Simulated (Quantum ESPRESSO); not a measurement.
# Band structures of WS₂ and WTe₂

WS₂ and WTe₂ in single layers of one structure, both computed with PBE in Quantum ESPRESSO. They differ in one element alone, S and Te, which stand in one column of the periodic table. Each panel has its zero at its own valence-band top.

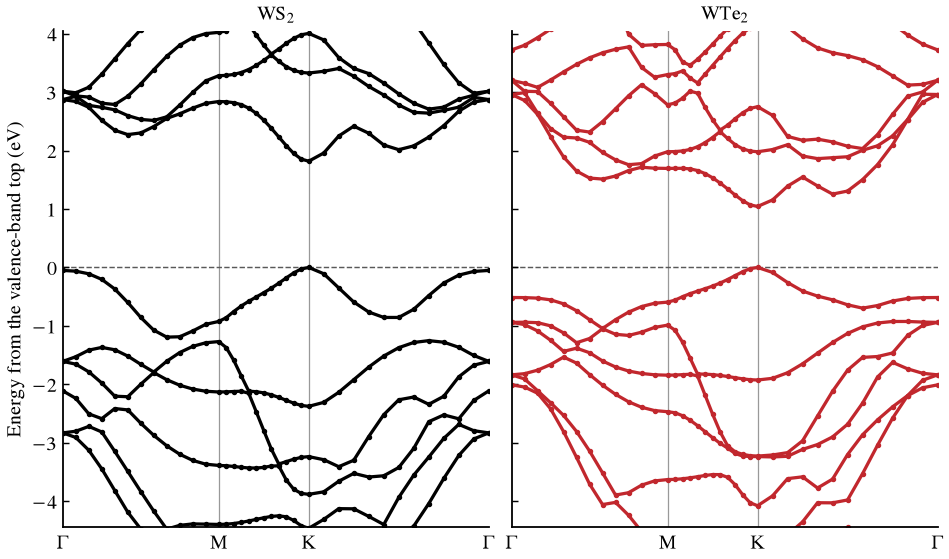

| compound | a (Å) | gap on the path (eV) | kind | valence top | conduction bottom |
| --- | --- | --- | --- | --- | --- |
| WS₂ | 3.19 | 1.82 | direct | K | K |
| WTe₂ | 3.57 | 1.04 | direct | K | K |

From WS₂ to WTe₂ the gap falls, from 1.82 to 1.04 eV. Both gaps are direct on this path. Spin–orbit coupling is left out, which matters most for the heaviest of them.

Wall times in the study that this comes from, which may hold more runs than are used here (Quantum ESPRESSO's pw.x, PBE, 3 atoms, cutoff 40 Ry), all on 4 MPI ranks of Arm Neoverse V1, shared host:

| run | formula | k-mesh | wall time |
| --- | --- | --- | --- |
| SCF | WS2 | 12×12×1 | 14 s |
| bands at fixed density | WS2 | – | 13 s |
| SCF | Te2W | 12×12×1 | 18 s |
| bands at fixed density | Te2W | – | 18 s |

Each time is that of one step. Some steps read the files of earlier runs, which need not all be listed here.

[This study's Quantum ESPRESSO runs used version 7.5.]
